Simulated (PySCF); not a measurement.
# [CoO2]+: relaxation and vibrations of the singlet

The task is one start of a wider search on [CoO2]+: the singlet, built as linear. It is relaxed, tested by its Hessian and followed downhill if it is a saddle.

Method: PBE0, basis Co def2-TZVP, O def2-TZVP, no relativity, density fitting; program: PySCF 2.14.0.

### 1 Where the work starts

3 atoms, charge 1, spin multiplicity 1.

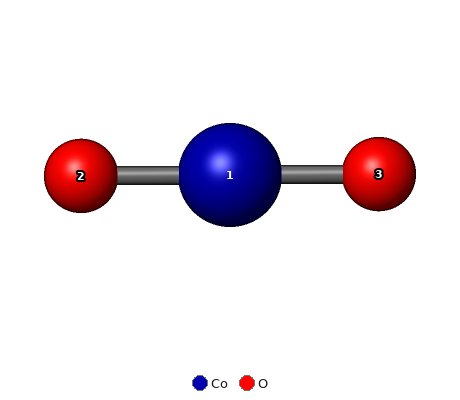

The starting geometry (cobalt blue, oxygen red); atoms are numbered from 1 in the order of the file.

Z-matrix (Å, degrees; charge 1 multiplicity 1):
```
Co
O  1 1.5680
O  1 1.5680 2 180.00
```

### 2 Linear start, singlet: relaxation

One driver script runs all steps and calls PySCF; scf.py shows how it sets up the SCF of each step. The optimiser is the driver's own. Before each start the driver seeks the lowest SCF state from one or more starting densities and follows internal instabilities, so scf.py alone need not reach the same state.

The program finds D∞h symmetry in the start, which this walk keeps.

Input file scf.py:

```python
from pyscf import gto, scf, dft
mol = gto.M(atom='''
Co     0.000000     0.000000     0.000000
O      0.000000     0.000000     1.568000
O      0.000000     0.000000    -1.568000''',
    basis={'Co': 'def2-TZVP', 'O': 'def2-TZVP'},
    charge=1, spin=0)
mf = dft.RKS(mol, xc='PBE0')
mf.grids.atom_grid = (50, 194)
aux = {'Co': 'def2-universal-JKFIT', 'O': 'def2-universal-JKFIT'}
mf = mf.density_fit(auxbasis=aux)
mf.kernel()
```

Energy and gradient, step by step:

| step | energy (Eh) | change (kJ/mol) | largest symmetric gradient (Eh/bohr) |
| --- | --- | --- | --- |
| 0 | -1532.345839 | 0.00 | 0.05334 |
| 1 | -1532.351014 | -13.59 | 0.01350 |
| 2 | -1532.351270 | -14.26 | 0.00233 |
| 3 | -1532.351278 | -14.28 | 0.00010 |
| 4 | -1532.351278 | -14.28 | 0.00002 |

The walk needed 4.4 s of wall time on 4 threads, shared host.

Positions (Å) and forces (eV/Å) along the way:

```
step 0
Co   0.000   0.000   0.000   0.000   0.000   0.000
O    0.000   0.000   1.568   0.000   0.000  -2.743
O    0.000   0.000  -1.568   0.000   0.000   2.743
step 1
Co   0.000   0.000   0.000   0.000   0.000   0.000
O    0.000   0.000   1.507   0.000   0.000   0.694
O    0.000   0.000  -1.507   0.000   0.000  -0.694
step 2
Co   0.000   0.000   0.000   0.000   0.000   0.000
O    0.000   0.000   1.519   0.000   0.000  -0.120
O    0.000   0.000  -1.519   0.000   0.000   0.120
step 3
Co   0.000   0.000   0.000   0.000   0.000   0.002
O    0.000   0.000   1.517   0.000   0.000  -0.006
O    0.000   0.000  -1.517   0.000   0.000   0.004
step 4
Co   0.000   0.000   0.000   0.000   0.000   0.000
O    0.000   0.000   1.517   0.000   0.000   0.001
O    0.000   0.000  -1.517   0.000   0.000  -0.001
```

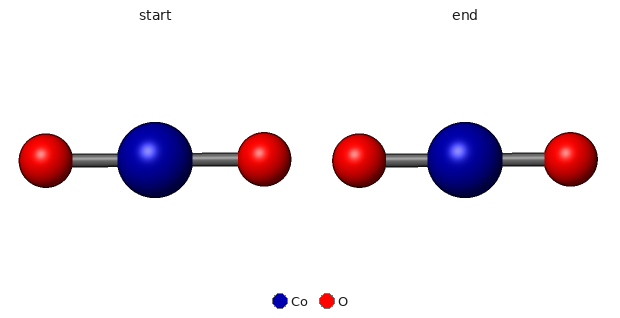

Start and end of the relaxation.

It settles in D∞h symmetry, 14.3 kJ/mol below the start, after 4 steps: Co–O 1.517 Å (×2); O–Co–O 180.0°.

### 3 Frequencies

The point is checked on the finer grid, and tightened if its gradient asks for it. The Hessian and the dipole derivatives come from central differences of analytic gradients, with steps of 0.01 bohr.

scf.py: that of step 2 with these lines changed.

```diff
@@ -4,2 +4,2 @@
-O      0.000000     0.000000     1.568000
-O      0.000000     0.000000    -1.568000''',
+O      0.000000    -0.000000     1.517009
+O      0.000000     0.000000    -1.517009''',
@@ -9 +9 @@
-mf.grids.atom_grid = (50, 194)
+mf.grids.atom_grid = (75, 302)
```

This SCF starts from the last density.

SCF at the final geometry:

```text
init E= -1532.35121414434
  HOMO = -0.668876215321782  LUMO = -0.500623138428494  gap/eV = 4.57840
cycle= 1 E= -1532.35121414088  delta_E= 3.46e-09  |g|= 0.000184  |ddm|= 4.85e-05
  HOMO = -0.668867978695162  LUMO = -0.500652324930442  gap/eV = 4.57738
cycle= 2 E= -1532.35121399545  delta_E= 1.45e-07  |g|= 0.00119  |ddm|= 0.000315
  HOMO = -0.668875216768681  LUMO = -0.500627116390837  gap/eV = 4.57826
cycle= 3 E= -1532.35121414443  delta_E= -1.49e-07  |g|= 6.51e-07  |ddm|= 0.000273
  HOMO = -0.668875179831384  LUMO = -0.500627102581921  gap/eV = 4.57826
cycle= 4 E= -1532.35121414442  delta_E= 3.18e-12  |g|= 9.68e-07  |ddm|= 5.56e-07
  HOMO = -0.668875140700617  LUMO = -0.500627102194038  gap/eV = 4.57826
Extra cycle  E= -1532.35121414441  delta_E= 1.36e-11  |g|= 7.69e-06  |ddm|= 3.3e-06
converged SCF energy = -1532.35121414441
```

The whole step took 7.7 s.

Geometry: D∞h; Co–O 1.517 Å (×2); O–Co–O 180.0°.

Harmonic modes (main isotopes):

```csv
symmetry,ω (cm⁻¹),IR (km/mol),type
πu,194i,65.8,bend
σg+,1040,0.0,stretch
σu+,1130,183,stretch
```

With 2 modes imaginary (up to 194i cm⁻¹) this point is a saddle.

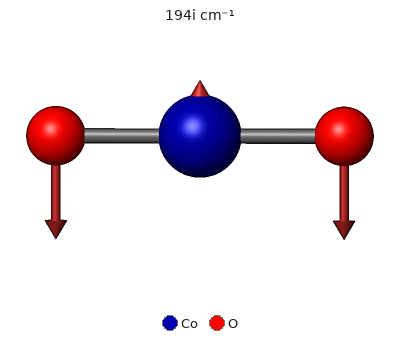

The imaginary mode, as arrows.

Properties at this point:

* Dipole moment about the centre of mass: 0.00 D
* Highest occupied level: -18.20 eV
* Lowest empty level: -13.62 eV
* Rotational constants: 0.229 cm⁻¹
* Zero-point energy (real modes): 13.0 kJ/mol
* Principal polarisabilities: 12.7, 12.7, 47.4 bohr³
* Principal traceless quadrupole moments about the centre of mass: -1.33, 0.66, 0.66 D Å

Charges (e) and bond orders:

```csv
atom,Mulliken,Löwdin,polar tensor,Mayer order to Co1
Co1,1.38,0.81,1.86,–
"O2,3",-0.19,0.09,-0.43,1.82
```

Mulliken populations on Co1: s 6.06, p 12.29, d 7.26, f 0.00.

### 4 Following the imaginary mode

The start is the last point, displaced along its most imaginary mode.

The program finds C2v symmetry in the start, which this walk keeps. The walk stops when the largest gradient is under 0.0003 Eh/bohr and the energy has settled too.

scf.py: that of step 3 with these lines changed.

```diff
@@ -3,3 +3,3 @@
-Co     0.000000     0.000000     0.000000
-O      0.000000    -0.000000     1.517009
-O      0.000000     0.000000    -1.517009''',
+Co    -0.052911     0.037991     0.000000
+O      0.097476    -0.069989     1.517009
+O      0.097476    -0.069989    -1.517009''',
@@ -9 +9 @@
-mf.grids.atom_grid = (75, 302)
+mf.grids.atom_grid = (50, 194)
```

Steps of the walk:

| step | energy (Eh) | change (kJ/mol) | largest symmetric gradient (Eh/bohr) |
| --- | --- | --- | --- |
| 0 | -1532.352417 | 0.00 | 0.01726 |
| 1 | -1532.353284 | -2.28 | 0.00770 |
| 2 | -1532.354086 | -4.38 | 0.00794 |
| 3 | -1532.355451 | -7.97 | 0.00485 |
| 4 | -1532.355529 | -8.17 | 0.00405 |
| 5 | -1532.355558 | -8.24 | 0.00006 |

The walk took 6.7 s.

Geometry (Å) and forces (eV/Å) at some steps:

```
step 0
Co  -0.053   0.038   0.000  -0.109   0.092   0.000
O    0.097  -0.070   1.517   0.054  -0.046  -0.888
O    0.097  -0.070  -1.517   0.054  -0.046   0.888
step 1
Co  -0.066   0.048   0.000  -0.386   0.298   0.000
O    0.104  -0.075   1.495   0.193  -0.149   0.157
O    0.104  -0.075  -1.495   0.193  -0.149  -0.157
step 3
Co  -0.166   0.119   0.000   0.030  -0.015   0.000
O    0.154  -0.111   1.459  -0.015   0.007  -0.249
O    0.154  -0.111  -1.459  -0.015   0.007   0.249
step 5
Co  -0.183   0.131   0.000  -0.001   0.005   0.000
O    0.162  -0.117   1.446   0.001  -0.002  -0.001
O    0.162  -0.117  -1.446   0.001  -0.002   0.000
```

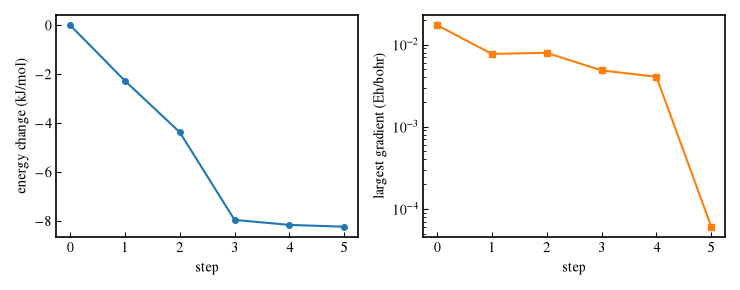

How energy and gradient fall.

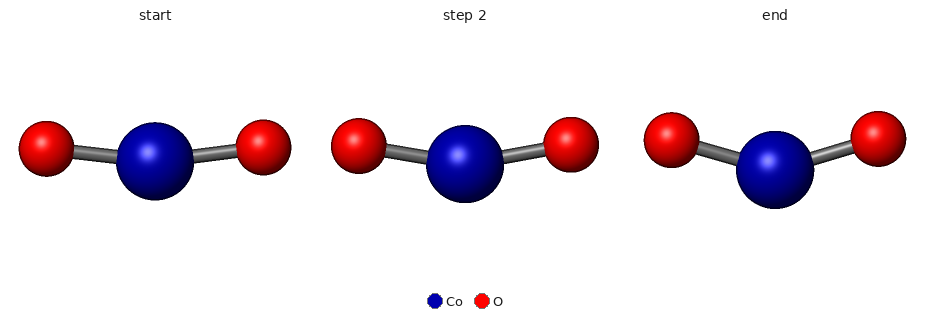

Start and end of the relaxation, with a step between.

End point (C2v, 5 steps, 8.2 kJ/mol gained): Co–O 1.507 Å (×2); O–Co–O 147.2°.

### 5 Is it a minimum? Harmonic modes

As before: finer grid, then central differences.

scf.py: that of step 4 with these lines changed.

```diff
@@ -3,3 +3,3 @@
-Co    -0.052911     0.037991     0.000000
-O      0.097476    -0.069989     1.517009
-O      0.097476    -0.069989    -1.517009''',
+Co    -0.124004     0.089037     0.000000
+O      0.225114    -0.161635     1.444276
+O      0.225114    -0.161635    -1.444276''',
@@ -9 +9 @@
-mf.grids.atom_grid = (50, 194)
+mf.grids.atom_grid = (75, 302)
```

Log of the central SCF (cycles and frontier levels):

```text
init E= -1532.35551027136
  HOMO = -0.648105573060421  LUMO = -0.499786906162498  gap/eV = 4.03596
cycle= 1 E= -1532.35551026804  delta_E= 3.31e-09  |g|= 0.00018  |ddm|= 4.83e-05
  HOMO = -0.648088617472521  LUMO = -0.499759722930022  gap/eV = 4.03623
cycle= 2 E= -1532.3555101298  delta_E= 1.38e-07  |g|= 0.00116  |ddm|= 0.00031
  HOMO = -0.648103311276887  LUMO = -0.499783236874869  gap/eV = 4.03599
cycle= 3 E= -1532.35551027145  delta_E= -1.42e-07  |g|= 9.25e-07  |ddm|= 0.000268
  HOMO = -0.648103306629089  LUMO = -0.499783241556026  gap/eV = 4.03599
cycle= 4 E= -1532.35551027145  delta_E= 4.55e-13  |g|= 9.98e-07  |ddm|= 9.94e-07
  HOMO = -0.648103326778153  LUMO = -0.499783246218614  gap/eV = 4.03599
Extra cycle  E= -1532.35551027147  delta_E= -1.55e-11  |g|= 7.43e-06  |ddm|= 3.35e-06
converged SCF energy = -1532.35551027147
```

The whole step took 13 s.

Geometry: C2v; Co–O 1.507 Å (×2); O–Co–O 146.9°.

Modes, for the most abundant isotopes:

```tsv
symmetry	ω (cm⁻¹)	IR (km/mol)	type
a1	216	22.6	bend
a1	1061	2.9	stretch
b2	1171	158	stretch
```

Every mode is real; the point is a minimum.

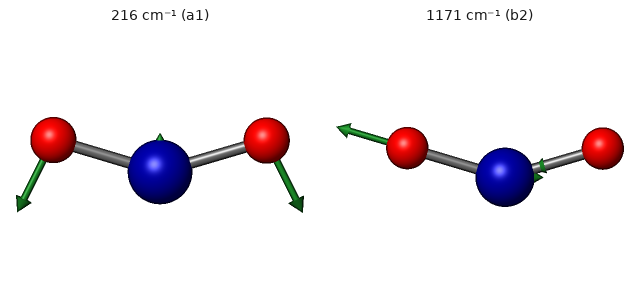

How the atoms move in 2 of the modes.

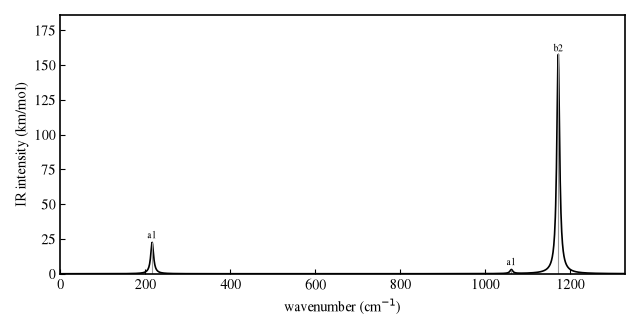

The harmonic infrared spectrum (widths in cm⁻¹). Lines are broadened to a width of 8 cm⁻¹ (Lorentzian).

Properties at this point:

- Dipole moment about the centre of mass: 1.65 D
- Highest occupied level: -17.64 eV
- Lowest empty level: -13.60 eV
- Rotational constants: 4.401, 0.2526, 0.2389 cm⁻¹
- Zero-point energy: 14.6 kJ/mol
- Principal polarisabilities: 13.0, 13.8, 43.9 bohr³
- Principal traceless quadrupole moments about the centre of mass: -0.57, -0.10, 0.67 D Å
- Entropy at 298.15 K and 1 bar: 257.4 J/(mol K)
- Heat capacity Cp at 298.15 K: 43.1 J/(mol K)
- Enthalpy at 298.15 K above 0 K: 11.45 kJ/mol
- Rotational symmetry number: 2

Charges (e) and bond orders:

| atom | Mulliken | Löwdin | polar tensor | Mayer order to Co1 |
| --- | --- | --- | --- | --- |
| Co1 | 1.39 | 0.76 | 1.77 | – |
| O2,3 | -0.20 | 0.12 | -0.38 | 1.81 |

Outer orbital energies (eV). occupied: -22.54, -21.91, -21.67, -19.51, -19.45, -18.28, -17.76, -17.64; empty: -13.60, -13.17, -12.59, -6.18.

Mulliken populations on Co1: s 6.07, p 12.24, d 7.29, f 0.00.

### 6 Stability of the closed shell

At the lowest minimum the closed shell is tested against spin polarisation, on the (50, 194) grid. It is unstable: an open-shell solution lies lower. That solution was not followed to a minimum here.

### 7 All stationary points

| spin | group | bonds | imaginary modes (cm⁻¹) | ΔE (kJ/mol) | with zero-point energy |
| --- | --- | --- | --- | --- | --- |
| singlet | C2v | Co–O 1.507 Å (×2) | none | 0.0 | 0.0 |
| singlet | D∞h | Co–O 1.517 Å (×2) | 194i, 194i | 11.3 | – |

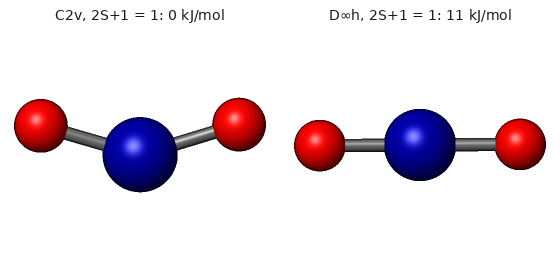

The points, lowest first (cobalt blue, oxygen red).

### 8 What came out

```
                            quantity                                                            value
                             minimum  singlet, C2v (closed shell, unstable towards spin polarisation)
                            geometry                                 Co–O 1.507 Å (×2); O–Co–O 146.9°
                  wavenumbers (cm⁻¹)                                   216 (a1), 1061 (a1), 1171 (b2)
      dipole moment (centre of mass)                                                           1.65 D
highest occupied, lowest empty level                                                -17.64, -13.60 eV
          polar-tensor charge of Co1                                                          +1.77 e
                   zero-point energy                                                      14.6 kJ/mol
```

From D∞h at the start the molecule goes to a C2v minimum, after a first stop at a second-order saddle point 11.3 kJ/mol higher, from which it was pushed off along an imaginary mode. In the infrared the band at 1171 cm⁻¹ (b2, stretch) leads. Other starts or spin states, not run here, may lie lower. Spin polarisation would lower this closed shell, so its numbers describe a constrained state.

The search up to here needed 38 s of wall time on 4 threads, shared host.
